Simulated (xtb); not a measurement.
# Be2Se2 ((BeSe)2 ring) at GFN1-xTB

Aim: the vertical ionisation energy of Be2Se2 ((BeSe)2 ring) at GFN1-xTB, from 2 runs. 

The calculation is run with xtb 6.7.1.

**1. The molecule**

Be2Se2 has 4 atoms, charge 0, and is taken as a singlet. Geometry: a GFN2-xTB relaxation, a rough one for these elements and not checked as a minimum.

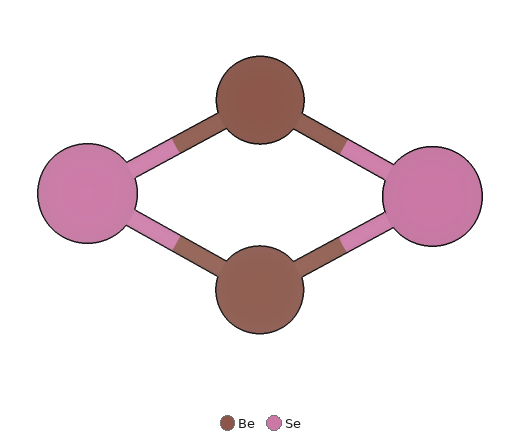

Viewed from a chosen angle; beryllium brown, selenium pink.

**2. Energy and one-electron properties at GFN1-xTB**

Contents of xcontrol:

```
$cube
   step=0.5
$write
   density=true
$end
```

Contents of start.xyz:

```xyz
4
(BeSe)2 ring
Be    -0.64276    -0.41135     0.65832
Se     0.89284     0.80044     1.36657
Be     0.64220     0.41154    -0.65812
Se    -0.89228    -0.80064    -1.36678
```

Launch:

```sh
xtb start.xyz --gfn1 --input xcontrol > xtb.out
```

Output:

```text
* xtb version 6.7.1
[...]
[WARNING] Please study the warnings concerning your input carefully
-1- prog_main_parseArguments: The use of '--gfn1' is discouraged, please use '--gfn 1' next time
########################################################################
[...]
          :  # basis functions                  28          :
[...]
          :  # electrons                        16          :
[...]
          :  Hamiltonian                  GFN1-xTB          :
[...]
          :  net charge                          0          :
          :  unpaired electrons                  0          :
[...]
   *** convergence criteria satisfied after 12 iterations ***
[...]
         ::                     SUMMARY                     ::
         :::::::::::::::::::::::::::::::::::::::::::::::::::::
         :: total energy              -8.248217638311 Eh    ::
         :: gradient norm              0.022027912854 Eh/a0 ::
         :: HOMO-LUMO gap              1.171721213327 eV    ::
         ::.................................................::
         :: SCC energy                -8.291479071241 Eh    ::
         :: -> electrostatic           0.013587714460 Eh    ::
         :: repulsion energy           0.045119001088 Eh    ::
         :: dispersion energy         -0.001857568157 Eh    ::
         :: halogen bond corr.         0.000000000000 Eh    ::
         :: add. restraining           0.000000000000 Eh    ::
         :: total charge               0.000000000000 e     ::
         :::::::::::::::::::::::::::::::::::::::::::::::::::::
[...]
         8        2.0000           -0.3253608              -8.8535 (HOMO)
         9                         -0.2823008              -7.6818 (LUMO)
[...]
     #   Z sym  total        # sym  WBO       # sym  WBO       # sym  WBO
 ---------------------------------------------------------------------------
     1   4 Be   2.581 --     4 Se   1.100     2 Se   1.094     3 Be   0.387
     2  34 Se   2.359 --     3 Be   1.100     1 Be   1.094     4 Se   0.165
     3   4 Be   2.581 --     2 Se   1.100     4 Se   1.094     1 Be   0.387
     4  34 Se   2.359 --     1 Be   1.100     3 Be   1.094     2 Se   0.165
 ---------------------------------------------------------------------------
[...]
          | TOTAL ENERGY               -8.248217638311 Eh   |
          | GRADIENT NORM               0.022027912854 Eh/α |
          | HOMO-LUMO GAP               1.171721213327 eV   |
           -------------------------------------------------
[...]
```

Standard error:

```text
normal termination of xtb
```

It took 0.14 s on 1 thread of Intel Xeon 6975P-C (Granite Rapids), shared host.

Atomic charges (e):

```
atom  Mulliken     CM5
 Be1    +0.283  +0.466
 Se2    -0.283  -0.466
 Be3    +0.283  +0.466
 Se4    -0.283  -0.466
```

**3. The doublet cation**

Contents of detailed.inp:

```
$cube
   step=0.4
$write
   density=true
   spin density=true
$end
```

Contents of struc.xyz:

```xyz
4
Be2Se2
Be    -0.64276000    -0.41135000     0.65832000
Se     0.89284000     0.80044000     1.36657000
Be     0.64220000     0.41154000    -0.65812000
Se    -0.89228000    -0.80064000    -1.36678000
```

Launch:

```sh
xtb --input detailed.inp --sp --gfn 1 -c 1 -u 1 -- struc.xyz | tee out.txt
```

Output:

```text
* xtb version 6.7.1
[...]
          :  # basis functions                  28          :
[...]
          :  # electrons                        15          :
[...]
          :  Hamiltonian                  GFN1-xTB          :
[...]
          :  net charge                          1          :
          :  unpaired electrons                  1          :
[...]
   *** convergence criteria satisfied after 9 iterations ***
[...]
         ::                     SUMMARY                     ::
         :::::::::::::::::::::::::::::::::::::::::::::::::::::
         :: total energy              -7.795730984388 Eh    ::
         :: gradient norm              0.030535619404 Eh/a0 ::
         :: HOMO-LUMO gap              1.731732288428 eV    ::
         ::.................................................::
         :: SCC energy                -7.838992417318 Eh    ::
         :: -> electrostatic           0.106728490716 Eh    ::
         :: repulsion energy           0.045119001088 Eh    ::
         :: dispersion energy         -0.001857568157 Eh    ::
         :: halogen bond corr.         0.000000000000 Eh    ::
         :: add. restraining           0.000000000000 Eh    ::
         :: total charge               1.000000000000 e     ::
         :::::::::::::::::::::::::::::::::::::::::::::::::::::
[...]
         8        1.0000           -0.5825239             -15.8513 (HOMO)
         9                         -0.5188839             -14.1195 (LUMO)
[...]
     #   Z sym  total        # sym  WBO       # sym  WBO       # sym  WBO
 ---------------------------------------------------------------------------
     1   4 Be   2.375 --     4 Se   1.037     2 Se   1.033     3 Be   0.305
     2  34 Se   2.380 --     3 Be   1.037     1 Be   1.033     4 Se   0.310
     3   4 Be   2.375 --     2 Se   1.037     4 Se   1.033     1 Be   0.305
     4  34 Se   2.380 --     1 Be   1.037     3 Be   1.033     2 Se   0.310
 ---------------------------------------------------------------------------
[...]
          | TOTAL ENERGY               -7.795730984388 Eh   |
          | GRADIENT NORM               0.030535619404 Eh/α |
          | HOMO-LUMO GAP               1.731732288428 eV   |
           -------------------------------------------------
[...]
```

Standard error:

```text
normal termination of xtb
```

Run time: 0.26 s. Hardware: 1 thread of Intel Xeon 6975P-C (Granite Rapids), shared host.

Atomic charges (e):

```
atom  Mulliken     CM5
 Be1    +0.487  +0.670
 Se2    +0.013  -0.170
 Be3    +0.486  +0.670
 Se4    +0.013  -0.170
```

**4. Outcome**

Level: GFN1-xTB.

| quantity | value |
| --- | --- |
| singlet Be2Se2: total energy | -8.24822 Eh |
| singlet Be2Se2: dipole moment | 0.00 D |
| singlet Be2Se2: HOMO energy | -8.85 eV |
| singlet Be2Se2: LUMO energy | -7.68 eV |
| singlet Be2Se2: HOMO–LUMO gap | 1.17 eV |
| singlet Be2Se2: dispersion energy | -4.88 kJ/mol |
| doublet cation: total energy | -7.79573 Eh |
| doublet cation: HOMO energy (partly filled) | -15.85 eV |
| doublet cation: LUMO energy | -14.12 eV |
| doublet cation: dispersion energy | -4.88 kJ/mol |
| vertical ionisation energy (to the doublet cation) | 12.313 eV |

What this shows: The vertical ionisation energy comes to 12.31 eV (1188 kJ/mol). xTB total energies overstate such differences by several eV unless an empirical shift is taken off; none is applied here. Mulliken charges (singlet Be2Se2) run from -0.28 on Se2 to +0.28 on Be1. Mulliken charges (doublet cation) run from +0.01 on Se4 to +0.49 on Be1.
